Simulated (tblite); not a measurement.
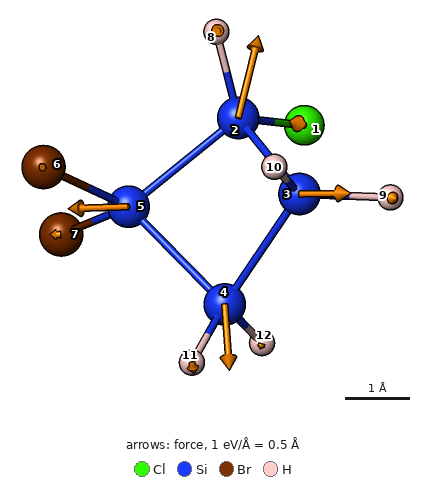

Starting geometry of Si₄H₅Br₂Cl with the computed forces as orange arrows. A ball-and-stick model, seen at a tilt.

Method: tblite 0.8.0, GFN2-xTB geometry optimisation, gas phase. 

Is this structure relaxed? If not, where do the atoms go?

It isn't relaxed: the largest force vector, on Si2, is 2.89 eV/Å. The final displacements have little in common with the starting forces (cosine between the two patterns 0.19). The largest move after the best rigid fit is that of Br6, 0.85 Å. By element the largest moves are Br 0.85 Å, H 0.83 Å, Cl 0.82 Å, Si 0.34 Å. Near-neighbour distances that change, for instance: Si2–Si4 3.059 → 3.419 Å, Si4–Si5 2.243 → 2.386 Å, Si2–Si5 2.237 → 2.381 Å, Si2–Si3 2.242 → 2.371 Å. Bond angles that change, for instance: Br6–Si5–Br7 114.9° → 102.3°, Si3–Si2–H8 111.8° → 123.3°, Cl1–Si2–H8 115.7° → 105.0°. Among other motions, torsion angles change about Si4–Si5 by about 20°, Si3–Si4 by about 20°. After 81 geometry steps the energy has fallen by 0.961 eV. The run took 2.1 s on 1 thread of Arm Neoverse N1, on a shared host.
